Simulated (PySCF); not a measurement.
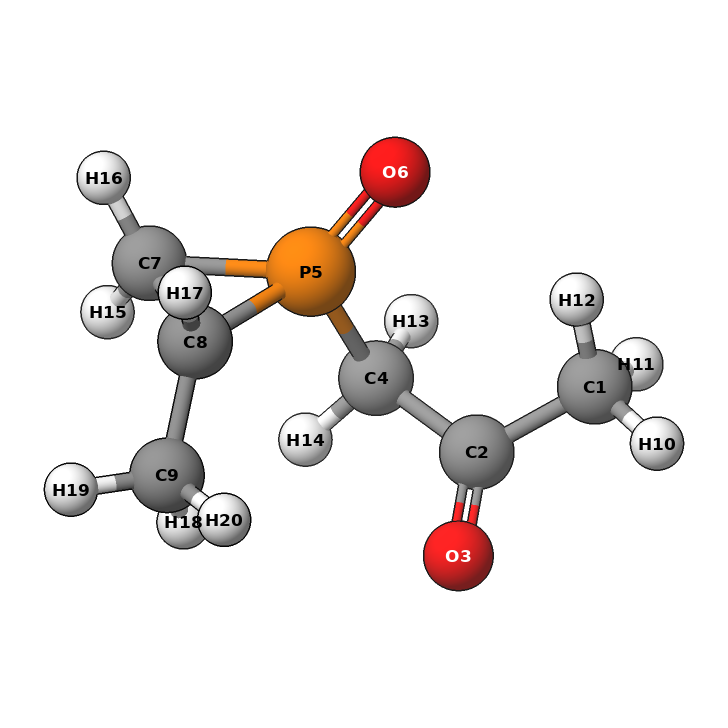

The computed structure is the end point of a PBE0-D3(BJ)/def2-SVP optimisation. No frequency run is at hand to confirm it as a minimum. Electric field gradients from the ground-state density, PBE0/pcSseg-1 in acetone (IEF-PCM) (PySCF 2.14.0), non-relativistic apart from any core potentials.

Give the largest field-gradient component, the quadrupole coupling constant and the asymmetry for 17O at O3 (Q = −25.6 mb), 17O at O6 (Q = −25.6 mb), 2H at H10 (Q = 2.86 mb), 2H at H11 (Q = 2.86 mb).

| atom | V_zz (a.u.) | e²qQ/h (MHz) | η |
| --- | --- | --- | --- |
| O3 | −1.957 | 11.77 | 0.41 |
| O6 | 1.048 | −6.30 | 0.05 |
| H10 | 0.296 | 0.199 | 0.02 |
| H11 | 0.286 | 0.192 | 0.05 |

Time and hardware: the PBE0/pcSseg-1 NMR shielding run behind this (20 atoms in its input) took 31 s on one thread of Intel Xeon 6975P-C, with a peak memory of 1.2 GiB. The host was shared with other jobs.
